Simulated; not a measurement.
**Nudged elastic band, with input and output: CH₈Si₂**

The run: nudged elastic band of CH₈Si₂. Method and program: RHF/def2-SVP.

It belongs to a series of runs on one base structure; here: band between the two ends.

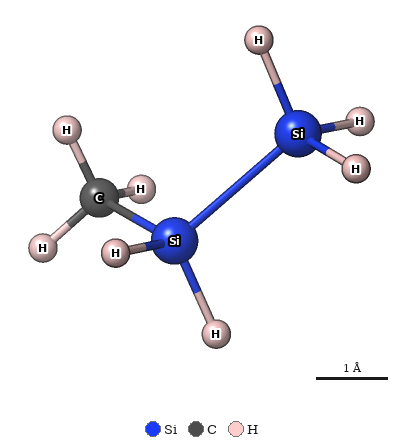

**Figure 1.** The structure as given in the input (ball-and-stick view, seen at a tilt). Bond lengths as drawn: C–H 1.09 Å, C–Si 1.89 Å, H–Si 1.49 Å and Si–Si 2.37 Å.

**The input**
```yaml
crystal:
  periodic: [false, false, false]
  atoms:
    - { symbol: Si, position_ang: [0.557763, 0.074765, -0.02521] }
    - { symbol: C, position_ang: [0.68991, -0.075439, 1.856558] }
    - { symbol: H, position_ang: [-0.284521, -0.289217, 2.301781] }
    - { symbol: H, position_ang: [1.371127, -0.88329, 2.131768] }
    - { symbol: H, position_ang: [1.067912, 0.849577, 2.296663] }
    - { symbol: H, position_ang: [1.897103, 0.348699, -0.60927] }
    - { symbol: Si, position_ang: [-0.918279, 1.819648, -0.6599] }
    - { symbol: H, position_ang: [-2.279395, 1.563617, -0.121009] }
    - { symbol: H, position_ang: [-0.442619, 3.121957, -0.123853] }
    - { symbol: H, position_ang: [-1.006545, 1.92128, -2.138845] }
    - { symbol: H, position_ang: [0.066241, -1.202998, -0.604683] }
basis:
  gaussian: { orbitals: def2-SVP }
hamiltonian:
  xc: hf
neb:
  order_check: false
  images: 5
  f_tol: 0.03
  max_iterations: 60
  final_atoms:
    - { symbol: Si, position_ang: [-0.34666787, -0.48161539, -1.33605813] }
    - { symbol: C, position_ang: [1.56487012, 0.05875111, 1.98094768] }
    - { symbol: H, position_ang: [0.52926922, -0.28197751, 1.95955379] }
    - { symbol: H, position_ang: [2.15730562, -0.63464415, 2.5768163] }
    - { symbol: H, position_ang: [1.60681102, 1.05331819, 2.42346727] }
    - { symbol: H, position_ang: [1.97354875, 0.09608627, 0.97032204] }
    - { symbol: Si, position_ang: [-1.19044944, 1.76336609, -1.01651777] }
    - { symbol: H, position_ang: [-2.56316537, 1.82444801, -1.59089277] }
    - { symbol: H, position_ang: [-1.26568052, 2.112732, 0.42668373] }
    - { symbol: H, position_ang: [-0.36064388, 2.78790849, -1.69927405] }
    - { symbol: H, position_ang: [-1.38650065, -1.0497741, -0.39104809] }
  initial_path:
    images:
      - { positions_ang: [[0.557763, 0.074765, -0.02521], [0.68991, -0.075439, 1.856558], [-0.284521, -0.289217, 2.301781], [1.371127, -0.88329, 2.131768], [1.067912, 0.849577, 2.296663], [1.897103, 0.348699, -0.60927], [-0.918279, 1.819648, -0.6599], [-2.279395, 1.563617, -0.121009], [-0.442619, 3.121957, -0.123853], [-1.006545, 1.92128, -2.138845], [0.066241, -1.202998, -0.604683]] }
      - { positions_ang: [[0.36916312, 0.05004487, -0.01667108], [0.84409237, -0.05438044, 1.80916831], [-0.13987856, -0.29591195, 2.22969129], [1.55131272, -0.83294759, 2.11616327], [1.17753608, 0.90151982, 2.22584228], [1.80832417, 0.22619858, -0.31795478], [-0.95627904, 1.82110994, -0.68642147], [-2.32656527, 1.54471097, -0.43402454], [-0.62687819, 3.03342415, 0.01487577], [-0.78958255, 2.0510891, -2.07194578], [-0.19254785, -1.19625845, -0.56472327]] }
      - { positions_ang: [[0.18056323, 0.02532474, -0.00813216], [0.99827474, -0.03332188, 1.76177863], [0.00476387, -0.30260691, 2.15760159], [1.73149844, -0.78260517, 2.10055854], [1.28716017, 0.95346264, 2.15502156], [1.71954533, 0.10369815, -0.02663956], [-0.99427908, 1.82257189, -0.71294294], [-2.37373553, 1.52580494, -0.74704008], [-0.81113738, 2.94489131, 0.15360453], [-0.5726201, 2.1808982, -2.00504656], [-0.45133669, -1.1895189, -0.52476355]] }
      - { positions_ang: [[-0.00803665, 0.0006046, 0.00040676], [1.15245711, -0.01226332, 1.71438894], [0.14940631, -0.30930186, 2.08551188], [1.91168415, -0.73226276, 2.08495381], [1.39678425, 1.00540546, 2.08420085], [1.6307665, -0.01880227, 0.26467566], [-1.03227911, 1.82403383, -0.73946441], [-2.4209058, 1.5068989, -1.06005563], [-0.99539657, 2.85635846, 0.2923333], [-0.35565766, 2.3107073, -1.93814735], [-0.71012554, -1.18277935, -0.48480382]] }
      - { positions_ang: [[-0.12091372, -0.16013539, -0.44508154], [1.28992811, 0.01140816, 1.80324186], [0.27602728, -0.30019375, 2.04352585], [1.99355798, -0.69972322, 2.24890798], [1.46679318, 1.02137637, 2.19728966], [1.74502725, 0.01949391, 0.49989112], [-1.08500255, 1.80381125, -0.83181553], [-2.46832566, 1.6127486, -1.23700134], [-1.08549122, 2.60848298, 0.33711678], [-0.35731973, 2.46977437, -1.85852291], [-0.93558391, -1.13844427, -0.45355191]] }
      - { positions_ang: [[-0.2337908, -0.32087539, -0.89056983], [1.42739912, 0.03507963, 1.89209477], [0.40264825, -0.29108563, 2.00153982], [2.0754318, -0.66718369, 2.41286214], [1.5368021, 1.03734728, 2.31037846], [1.859288, 0.05779009, 0.73510658], [-1.137726, 1.78358867, -0.92416665], [-2.51574552, 1.71859831, -1.41394706], [-1.17558587, 2.36060749, 0.38190025], [-0.35898181, 2.62884143, -1.77889848], [-1.16104228, -1.09410919, -0.4223]] }
      - { positions_ang: [[-0.34666787, -0.48161539, -1.33605813], [1.56487012, 0.05875111, 1.98094768], [0.52926922, -0.28197751, 1.95955379], [2.15730562, -0.63464415, 2.5768163], [1.60681102, 1.05331819, 2.42346727], [1.97354875, 0.09608627, 0.97032204], [-1.19044944, 1.76336609, -1.01651777], [-2.56316537, 1.82444801, -1.59089277], [-1.26568052, 2.112732, 0.42668373], [-0.36064388, 2.78790849, -1.69927405], [-1.38650065, -1.0497741, -0.39104809]] }
```

Hardware: 1 thread of Arm Neoverse V1, 24 GiB of memory available, shared host.

Command:
```bash
dft run input.yaml --threads 1 --pin off --max-ram 2048MiB --backend cpu --events-out ev --progress --plain --runs-dir out
```

**Log**
```
Engine: dft, aarch64-unknown-linux-gnu
Functional definition: HF
  exchange = exact_x
  correlation = 0
952 factors; integrals over basis functions are off by at most 4.4e-4 eV
mean field evaluation 1: about -16874.0335 eV, gradient 2.2e1 eV
mean field evaluation 2: about -16874.0528 eV, gradient 2.2e1 eV
mean field evaluation 4: about -16875.8426 eV, gradient 2.5e0 eV
mean field evaluation 8: about -16875.8706 eV, gradient 3.2e-4 eV
mean field -16875.87063963 eV, -620.1768071303 hartree, gradient 6.7e-6 eV, S^2 0.000000; 0 other end points of the search recorded, 0 dependent functions left out
the calculation of the forces begins
reference -16875.87063963 eV, -620.1768071303 hartree; 21, 21 occupied and 69, 69 virtual orbitals, 952 factors
952 factors; integrals over basis functions are off by at most 1.2e-3 eV
mean field evaluation 16: about -16873.8043 eV, gradient 3.2e-1 eV
mean field -16873.80559207 eV, -620.1009180323 hartree, gradient 8.4e-6 eV, S^2 0.000000; 0 other end points of the search recorded, 0 dependent functions left out
[... from here on the field's lines of each further geometry are left out, up to the last ...]
NEB iter   1: max|band force component| = 6.601e0 eV/Å  barrier→ = 5.3360 eV  barrier← = 3.2709 eV  Δτ_max = 0.1974 Å  (228 SCF iters)
NEB iter   2: max|band force component| = 3.493e0 eV/Å  barrier→ = 3.8780 eV  barrier← = 1.8129 eV  Δτ_max = 0.1989 Å  (151 SCF iters)
NEB iter   3: max|band force component| = 1.733e0 eV/Å  barrier→ = 2.9665 eV  barrier← = 0.9015 eV  Δτ_max = 0.1979 Å  (147 SCF iters)
NEB iter   4: max|band force component| = 6.400e-1 eV/Å  barrier→ = 2.7795 eV  barrier← = 0.7144 eV  Δτ_max = 0.1997 Å  (146 SCF iters)
NEB iter   5: max|band force component| = 5.607e-1 eV/Å  barrier→ = 2.5704 eV  barrier← = 0.5054 eV  Δτ_max = 0.1976 Å  (149 SCF iters)
NEB iter   6: max|band force component| = 7.208e-1 eV/Å  barrier→ = 2.5290 eV  barrier← = 0.4640 eV  CI = image 4  Δτ_max = 0.2000 Å  (146 SCF iters)
NEB iter   7: max|band force component| = 9.797e-1 eV/Å  barrier→ = 2.8793 eV  barrier← = 0.8142 eV  CI = image 4  Δτ_max = 0.0995 Å  (147 SCF iters)
NEB iter   8: max|band force component| = 1.562e0 eV/Å  barrier→ = 3.2059 eV  barrier← = 1.1409 eV  CI = image 4  Δτ_max = 0.0996 Å  (141 SCF iters)
NEB iter   9: max|band force component| = 1.339e0 eV/Å  barrier→ = 3.4680 eV  barrier← = 1.4029 eV  CI = image 4  Δτ_max = 0.1990 Å  (145 SCF iters)
NEB iter  10: max|band force component| = 1.157e0 eV/Å  barrier→ = 3.8039 eV  barrier← = 1.7388 eV  CI = image 4  Δτ_max = 0.1943 Å  (146 SCF iters)
NEB iter  11: max|band force component| = 1.321e0 eV/Å  barrier→ = 3.8015 eV  barrier← = 1.7365 eV  CI = image 4  Δτ_max = 0.1942 Å  (135 SCF iters)
NEB iter  12: max|band force component| = 3.547e-1 eV/Å  barrier→ = 3.7364 eV  barrier← = 1.6713 eV  CI = image 4  Δτ_max = 0.0596 Å  (141 SCF iters)
NEB iter  13: max|band force component| = 1.896e-1 eV/Å  barrier→ = 3.7224 eV  barrier← = 1.6574 eV  CI = image 4  Δτ_max = 0.0542 Å  (134 SCF iters)
NEB iter  14: max|band force component| = 9.168e-2 eV/Å  barrier→ = 3.7179 eV  barrier← = 1.6528 eV  CI = image 4  Δτ_max = 0.0653 Å  (142 SCF iters)
NEB iter  15: max|band force component| = 8.256e-2 eV/Å  barrier→ = 3.7145 eV  barrier← = 1.6494 eV  CI = image 4  Δτ_max = 0.1044 Å  (142 SCF iters)
NEB iter  16: max|band force component| = 1.200e-1 eV/Å  barrier→ = 3.7083 eV  barrier← = 1.6433 eV  CI = image 4  Δτ_max = 0.0521 Å  (144 SCF iters)
NEB iter  17: max|band force component| = 1.026e-1 eV/Å  barrier→ = 3.7046 eV  barrier← = 1.6395 eV  CI = image 4  Δτ_max = 0.0523 Å  (142 SCF iters)
NEB iter  18: max|band force component| = 5.846e-2 eV/Å  barrier→ = 3.7012 eV  barrier← = 1.6361 eV  CI = image 4  Δτ_max = 0.0521 Å  (142 SCF iters)
NEB iter  19: max|band force component| = 4.189e-2 eV/Å  barrier→ = 3.6981 eV  barrier← = 1.6330 eV  CI = image 4  Δτ_max = 0.0522 Å  (142 SCF iters)
NEB iter  20: max|band force component| = 4.081e-2 eV/Å  barrier→ = 3.6954 eV  barrier← = 1.6304 eV  CI = image 4  Δτ_max = 0.0522 Å  (141 SCF iters)
NEB iter  21: max|band force component| = 4.532e-2 eV/Å  barrier→ = 3.6934 eV  barrier← = 1.6283 eV  CI = image 4  Δτ_max = 0.0261 Å  (140 SCF iters)
NEB iter  22: max|band force component| = 3.733e-2 eV/Å  barrier→ = 3.6926 eV  barrier← = 1.6275 eV  CI = image 4  Δτ_max = 0.0261 Å  (129 SCF iters)
NEB iter  23: max|band force component| = 3.565e-2 eV/Å  barrier→ = 3.6919 eV  barrier← = 1.6268 eV  CI = image 4  Δτ_max = 0.0261 Å  (128 SCF iters)
NEB iter  24: max|band force component| = 3.369e-2 eV/Å  barrier→ = 3.6914 eV  barrier← = 1.6263 eV  CI = image 4  Δτ_max = 0.0522 Å  (124 SCF iters)
NEB iter  25: max|band force component| = 3.710e-2 eV/Å  barrier→ = 3.6907 eV  barrier← = 1.6257 eV  CI = image 4  Δτ_max = 0.0521 Å  (138 SCF iters)
NEB iter  26: max|band force component| = 3.936e-2 eV/Å  barrier→ = 3.6907 eV  barrier← = 1.6256 eV  CI = image 4  Δτ_max = 0.0261 Å  (130 SCF iters)
NEB iter  27: max|band force component| = 3.543e-2 eV/Å  barrier→ = 3.6907 eV  barrier← = 1.6256 eV  CI = image 4  Δτ_max = 0.0161 Å  (130 SCF iters)
the calculation of the forces begins
reference -16873.78142627 eV, -620.1000299555 hartree; 21, 21 occupied and 69, 69 virtual orbitals, 952 factors
952 factors; integrals over basis functions are off by at most 9.4e-4 eV
mean field -16872.18000463 eV, -620.0411787956 hartree, gradient 5.6e-5 eV, S^2 0.000000; 1 other end points of the search recorded, 0 dependent functions left out
the calculation of the forces begins
reference -16872.18000463 eV, -620.0411787956 hartree; 21, 21 occupied and 69, 69 virtual orbitals, 952 factors
NEB iter  28: max|band force component| = 2.559e-2 eV/Å  barrier→ = 3.6906 eV  barrier← = 1.6256 eV  CI = image 4  Δτ_max = 0.0000 Å  (266 SCF iters)
```

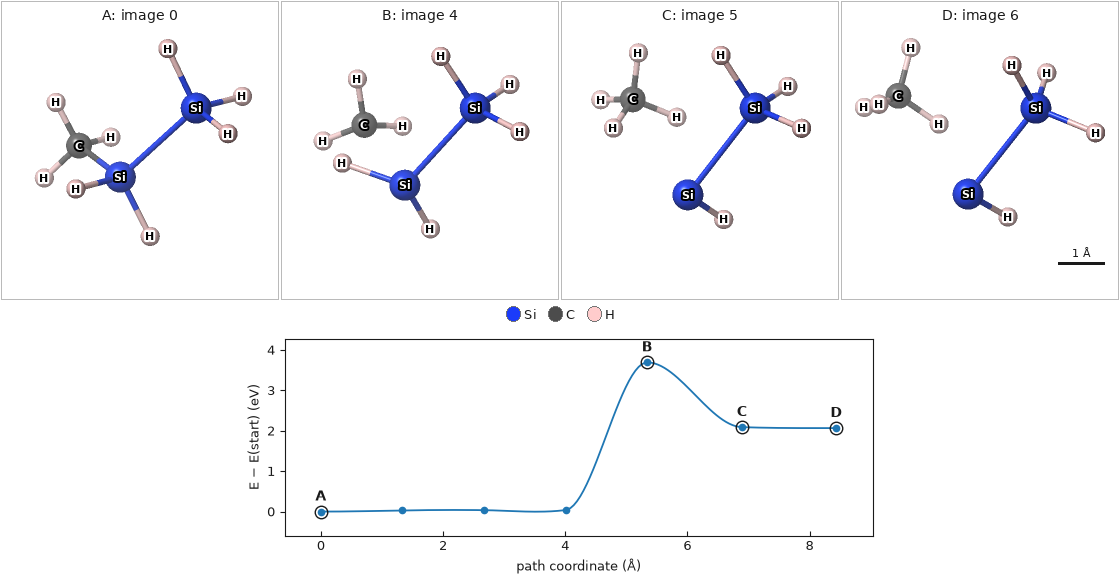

**Figure 2.** Images of the last band (counted from 0; ball-and-stick, seen at a tilt) above the energy along the path; the line is a cubic interpolation that uses the forces. The highest image is number 4, 3.691 eV above the start and 1.626 eV above the end (the climbing image); the end lies 2.065 eV above the start. The path is 8.44 Å long. The band converged in 28 iterations.

```
Total energy: -16872.18000463 eV, -620.0411787956 hartree
Atom 0 at     0.025845    -0.414289    -0.412105 Å, force     0.001008    -0.000007     0.000840 eV/Å
Atom 1 at     1.081555     0.222107     1.479176 Å, force     0.003748    -0.001564    -0.003895 eV/Å
Atom 2 at     0.214801     0.263808     2.131721 Å, force    -0.000807     0.000475     0.000614 eV/Å
Atom 3 at     1.817424    -0.458087     1.903418 Å, force    -0.000661    -0.000653     0.000592 eV/Å
Atom 4 at     1.517095     1.208222     1.338680 Å, force    -0.001583     0.000437     0.000660 eV/Å
Atom 5 at     1.426345    -0.424994     0.153056 Å, force    -0.001808     0.000792     0.001361 eV/Å
Atom 6 at    -0.976076     1.702509    -0.609276 Å, force     0.000201    -0.000094    -0.000051 eV/Å
Atom 7 at    -1.964422     1.704910    -1.715491 Å, force    -0.000013    -0.000023     0.000087 eV/Å
Atom 8 at    -1.671473     2.128125     0.634480 Å, force     0.000129     0.000324    -0.000232 eV/Å
Atom 9 at     0.084952     2.695777    -0.912702 Å, force    -0.000453     0.000056     0.000017 eV/Å
Atom 10 at    -0.837349    -1.379490     0.313042 Å, force     0.000240     0.000257     0.000007 eV/Å
Dipole moment:     0.124321     0.043428     0.301882 e Å
this run last wrote the band of iteration 28 to [file]
```

**The last band as extended XYZ (Å, eV, eV/Å)**
```
11
Properties=species:S:1:pos:R:3:forces:R:3 image=0 energy=-16875.87064
Si    0.5578    0.0748   -0.0252    0.0074   0.0018  -0.0079
C     0.6899   -0.0754    1.8566   -0.0154  -0.0054   0.0059
H    -0.2845   -0.2892    2.3018    0.0110   0.0023  -0.0057
H     1.3711   -0.8833    2.1318    0.0020  -0.0015   0.0022
H     1.0679    0.8496    2.2967    0.0025   0.0057   0.0042
H     1.8971    0.3487   -0.6093    0.0017  -0.0018   0.0008
Si   -0.9183    1.8196   -0.6599   -0.0010  -0.0026   0.0022
H    -2.2794    1.5636   -0.1210    0.0023   0.0076  -0.0052
H    -0.4426    3.1220   -0.1239   -0.0051  -0.0112  -0.0054
H    -1.0065    1.9213   -2.1388   -0.0020   0.0023   0.0097
H     0.0662   -1.2030   -0.6047   -0.0032   0.0029  -0.0009
11
Properties=species:S:1:pos:R:3:forces:R:3 image=1 energy=-16875.84262
Si    0.4546   -0.0091   -0.0138    0.0027   0.0022  -0.0017
C     0.8014    0.0068    1.8466   -0.0047  -0.0016   0.0043
H    -0.1244   -0.0526    2.4227   -0.0031  -0.0039  -0.0023
H     1.4304   -0.8400    2.1293   -0.0016  -0.0009  -0.0001
H     1.3196    0.9240    2.1346   -0.0033  -0.0014   0.0023
H     1.7351    0.0791   -0.7632    0.0042   0.0057   0.0028
Si   -0.9429    1.8053   -0.6600    0.0000  -0.0002   0.0003
H    -2.3605    1.3725   -0.7516   -0.0037   0.0006   0.0134
H    -0.8573    2.9012    0.3401    0.0115   0.0066  -0.0042
H    -0.5326    2.3455   -1.9804   -0.0071  -0.0075  -0.0092
H    -0.2049   -1.2839   -0.4005    0.0052   0.0004  -0.0055
11
Properties=species:S:1:pos:R:3:forces:R:3 image=2 energy=-16875.83568
Si    0.3388   -0.0793    0.0218   -0.0028  -0.0026   0.0005
C     0.9238    0.0799    1.8149   -0.0053   0.0029  -0.0018
H     0.0722    0.1634    2.4936    0.0043   0.0014  -0.0001
H     1.5053   -0.7965    2.1089    0.0047   0.0030  -0.0022
H     1.5511    0.9634    1.9506    0.0009   0.0029  -0.0060
H     1.5078   -0.2095   -0.8870   -0.0025  -0.0056   0.0003
Si   -0.9592    1.7983   -0.6585    0.0022  -0.0005   0.0010
H    -2.1789    1.3594   -1.3827    0.0060   0.0040  -0.0070
H    -1.3801    2.5907    0.5264   -0.0072  -0.0067  -0.0003
H    -0.1775    2.6866   -1.5561    0.0030   0.0023   0.0117
H    -0.4844   -1.3078   -0.1280   -0.0032  -0.0011   0.0039
11
Properties=species:S:1:pos:R:3:forces:R:3 image=3 energy=-16875.83282
Si    0.2041   -0.2156    0.0483    0.0362   0.0394   0.1153
C     1.0077    0.2147    1.7013   -0.0239   0.0147   0.0808
H     0.2504    0.3445    2.4753    0.0212   0.0250   0.0882
H     1.7074   -0.5582    2.0239   -0.0213  -0.0283   0.0248
H     1.5614    1.1517    1.6040    0.0213  -0.0163   0.0551
H     1.2964   -0.5754   -0.8806   -0.0385  -0.0410  -0.2713
Si   -0.9664    1.7293   -0.6328    0.0028   0.0062  -0.0097
H    -1.8624    1.5554   -1.8015    0.0200  -0.0450  -0.0177
H    -1.7821    2.1799    0.5258   -0.0264   0.0188  -0.0265
H     0.0228    2.7943   -0.9409   -0.0185   0.0197  -0.0166
H    -0.7206   -1.3719    0.1812    0.0273   0.0068  -0.0225
11
Properties=species:S:1:pos:R:3:forces:R:3 image=4 energy=-16872.18000
Si    0.0258   -0.4143   -0.4121    0.0010   0.0000   0.0008
C     1.0816    0.2221    1.4792    0.0037  -0.0016  -0.0039
H     0.2148    0.2638    2.1317   -0.0008   0.0005   0.0006
H     1.8174   -0.4581    1.9034   -0.0007  -0.0007   0.0006
H     1.5171    1.2082    1.3387   -0.0016   0.0004   0.0007
H     1.4263   -0.4250    0.1531   -0.0018   0.0008   0.0014
Si   -0.9761    1.7025   -0.6093    0.0002  -0.0001  -0.0001
H    -1.9644    1.7049   -1.7155    0.0000   0.0000   0.0001
H    -1.6715    2.1281    0.6345    0.0001   0.0003  -0.0002
H     0.0850    2.6958   -0.9127   -0.0005   0.0001   0.0000
H    -0.8373   -1.3795    0.3130    0.0002   0.0003   0.0000
11
Properties=species:S:1:pos:R:3:forces:R:3 image=5 energy=-16873.78143
Si   -0.2954   -0.5649   -1.1488   -0.0131  -0.0110  -0.0299
C     1.4335    0.1608    1.7101    0.0131  -0.0037   0.0106
H     0.3907   -0.0070    1.9773    0.0108  -0.0076  -0.0067
H     2.0735   -0.3230    2.4460    0.0134   0.0069   0.0207
H     1.6394    1.2299    1.6872    0.0079   0.0005   0.0107
H     1.6603   -0.2711    0.7313    0.0093   0.0046   0.0255
Si   -1.0974    1.6856   -0.7654   -0.0050  -0.0112  -0.0067
H    -2.1726    1.9158   -1.7705   -0.0134   0.0101   0.0015
H    -1.6591    1.9340    0.5869    0.0046  -0.0005  -0.0028
H    -0.0217    2.6810   -1.0104   -0.0076  -0.0027  -0.0073
H    -1.2325   -1.1924   -0.1396   -0.0200   0.0146  -0.0156
11
Properties=species:S:1:pos:R:3:forces:R:3 image=6 energy=-16873.80559
Si   -0.3467   -0.4816   -1.3361   -0.0123  -0.0043   0.0085
C     1.5649    0.0588    1.9809    0.0027  -0.0001   0.0074
H     0.5293   -0.2820    1.9596   -0.0002  -0.0037  -0.0026
H     2.1573   -0.6346    2.5768   -0.0030   0.0085   0.0007
H     1.6068    1.0533    2.4235    0.0034  -0.0056   0.0018
H     1.9735    0.0961    0.9703    0.0011  -0.0010  -0.0053
Si   -1.1904    1.7634   -1.0165   -0.0025   0.0050   0.0040
H    -2.5632    1.8244   -1.5909    0.0036  -0.0007  -0.0011
H    -1.2657    2.1127    0.4267   -0.0012  -0.0003  -0.0050
H    -0.3606    2.7879   -1.6993   -0.0014  -0.0023   0.0005
H    -1.3865   -1.0498   -0.3910    0.0098   0.0045  -0.0089
```

**Key numbers**

```json
{"quantity": "outcome", "value": "converged"}
{"quantity": "highest image above the start", "value": "3.691 eV"}
{"quantity": "highest image above the end", "value": "1.626 eV"}
{"quantity": "wall time", "value": "3.2 min"}
{"quantity": "peak memory", "value": "0.16 GiB"}
```

**Remarks**

Whether the highest image is a saddle point, and of what order, was not checked.
